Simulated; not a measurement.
System: GeI2, space group P-3m1 (No. 164), 6 atoms in the cell, MoS2-164 type type.

```xyz
6
Lattice="4.0514 0.0000 0.0000 -2.0257 3.5086 0.0000 0.0000 0.0000 14.7575" Properties=species:S:1:pos:R:3 pbc="T T T"
Ge    2.0257    1.1695    3.6865
Ge    0.0000    2.3391   11.0710
I     0.0000    2.3391    5.5956
I     2.0257    1.1695   12.9804
I     0.0000    2.3391    1.7771
I     2.0257    1.1695    9.1619
```

Level of theory: DFT, PBEsol, plane waves, PAW, no spin polarisation, 12×12×2 k mesh, Fermi-Dirac smearing of 0.03 eV.

What will the density of states look like?

There is a gap; over the k points computed it is 1.41 eV (indirect; the smallest direct gap is 2.16 eV). The upper group of valence states starts about 3.9 eV under the valence-band top, with a gap beneath it; it holds about 24 electrons a cell.

Spin-orbit coupling is left out, which matters for I.

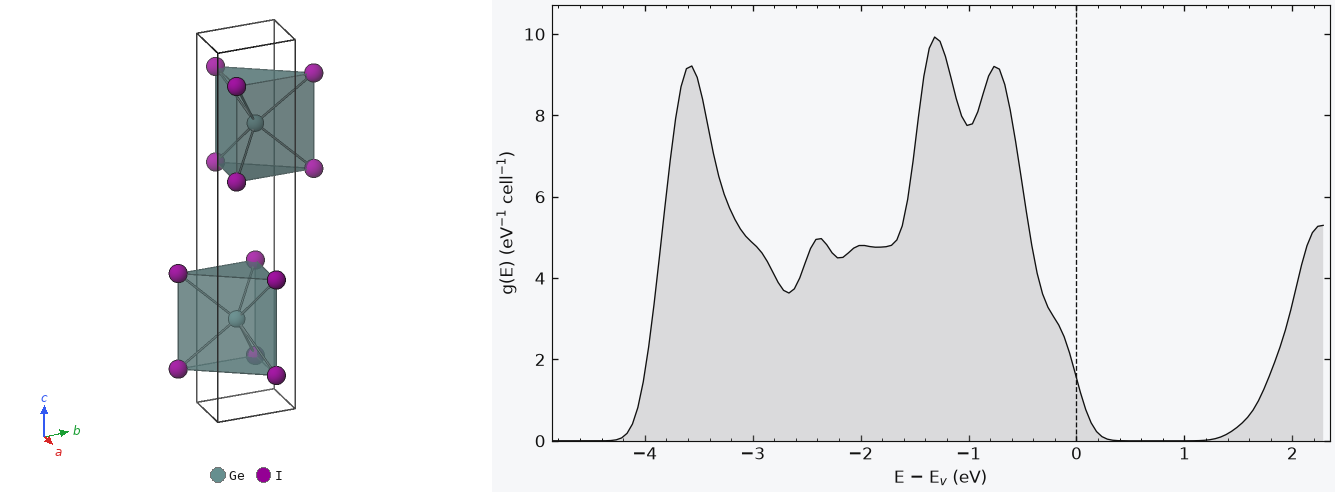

Density of states, beside the structure. Energies are counted from the top of the valence band. The curve is built from the levels of the k mesh with Gaussians 0.3 eV wide, which also blur the band edges.

Timing: the PBEsol single point behind this (6 atoms in its input) needed 10 s of wall time on 2 threads of AMD EPYC 7R13 (Zen 3), with a peak memory of 0.8 GiB. Command: `dft run input.yaml --threads 2 --pin off --max-ram 29491MiB --backend cpu --events-out ev --progress --plain --runs-dir out`. The host was shared, so the time is rough. The program was a development build.
